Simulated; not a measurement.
# LaI2: the cost of one run

Computed with an electronic-structure code (DFT PBE+D3(BJ), scalar-relativistic, plane waves, PAW, unless a step's input says otherwise).

1 further run of the same task is left out (it didn't finish).

## Step 1: The structure to begin with

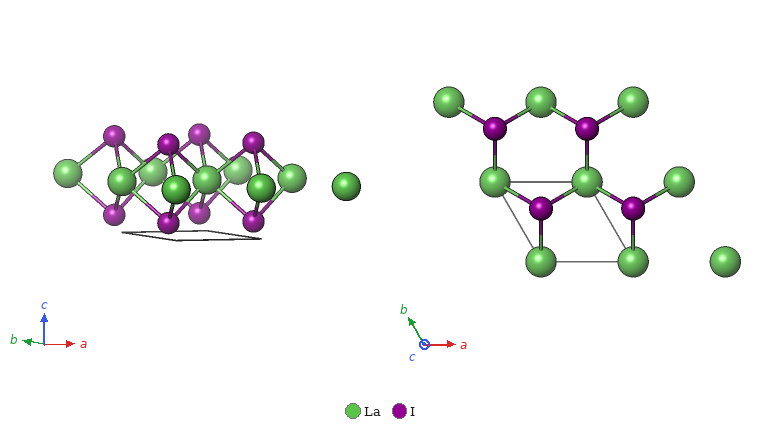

Start, viewed from the side (left, normal up) and from above (right); lanthanum green, iodine purple; 2×2 surface cells, with atoms on the cell's edges repeated; the outline under the slab is one cell, and the vacuum is left out.

As a file:

```cif
data_structure
_symmetry_space_group_name_H-M 'P-6m2'
_symmetry_Int_Tables_number 187
_cell_length_a 4.4587
_cell_length_b 4.4587
_cell_length_c 32.0000
_cell_angle_alpha 90.000
_cell_angle_beta 90.000
_cell_angle_gamma 120.000
_cell_volume 550.94
loop_
_atom_site_label
_atom_site_type_symbol
_atom_site_symmetry_multiplicity
_atom_site_Wyckoff_symbol
_atom_site_fract_x
_atom_site_fract_y
_atom_site_fract_z
_atom_site_occupancy
La1 La 1 b 0.00000 0.00000 0.50000 1
I1 I 2 h 0.33333 0.66667 0.56408 1
```

## Step 2: Probe: one point at the start

The sheet is isolated along c: the input cuts the Coulomb interaction between periodic copies.

The input, input.yaml:

```yaml
crystal:
  lattice:
    - [4.45873824, 0.0, 0.0]
    - [-2.22936912, 3.8613805847, 0.0]
    - [0.0, 0.0, 32.0]
  atoms:
    - { symbol: La, position: [0.0, 0.0, 0.5], spin: 1.0 }
    - { symbol: I, position: [0.3333333333, 0.6666666667, 0.5640843088] }
    - { symbol: I, position: [0.3333333333, 0.6666666667, 0.4359156912] }
  periodic: [true, true, false]
basis:
  ecutwfc: 420
kpoints:
  mp_grid: { grid: [6, 6, 1] }
hamiltonian:
  xc: pbe
  dispersion: d3bj
scf:
  occupations: { method: gaussian, width: 0.1 }
  lower_state_search: "off"
output:
  forces: true
  stress: true
  eigenvalues: true
  populations: true
magnetization:
  spin_polarized: true
```

On the command line:

```console
dft run input.yaml --threads 4 --pin off --max-ram 10240MiB --backend cpu --events-out ev --progress --plain --runs-dir out
```

Q: Estimate wall time and peak memory on 4 threads of Intel Xeon Platinum 8559C (Emerald Rapids), shared host.

About 9.3 s, with a peak of 0.99 GiB.
